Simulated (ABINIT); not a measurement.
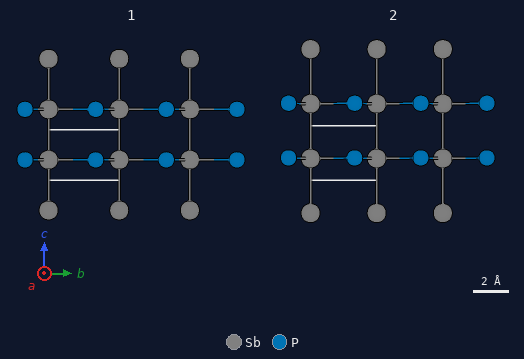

Two geometries of a crystal of SbP (a generated structure, set up in P3m1), drawn at one scale. One is the start of a relaxation, the other its converged end. A ball-and-stick model of the cell of the calculation, repeated 1 × 2 × 2 with one cell outlined, seen along the a axis.

Method: Kohn-Sham DFT of a periodic cell, PBE, JTH PAW PBE v2.0 (ABINIT 10.8.3). Settings: plane-wave cutoff 544.2 eV; k-point mesh 7 × 7 × 8; occupations fermi-dirac; smearing width 0.05 eV; no spin polarisation.

Q: Which of the two is the end point?

A: Structure 1 is the relaxed one. The run lets cell and atoms move. After 13 geometry steps the energy has fallen by 157 meV per atom. The largest force component goes from 0.02 to 0.00031 eV/Å. Pressure: 5.76 GPa at the start and 0.00 GPa at the end. The largest moves relative to the cell, 0.016 Å, are those of Sb and P atoms. Largest moves by element: Sb 0.016 Å, P 0.016 Å. The volume changes by +5.5 %, with a = b 4.425 → 4.728 Å (+6.8 %), c 3.166 → 2.927 Å (−7.5 %). Some distances before and after: Sb–Sb 3.166 → 2.927 Å, P–Sb 2.555 → 2.730 Å. The space group (tolerance 0.01 Å) goes from P3m1 (No. 156) to P-6m2 (No. 187).

Timing: the PBE cell relaxation behind this (2 atoms in its input) took 8.7 min on one thread of Arm Neoverse V2. The command was `abinit run.abi > log 2>&1`. The host was shared, so the time is rough.
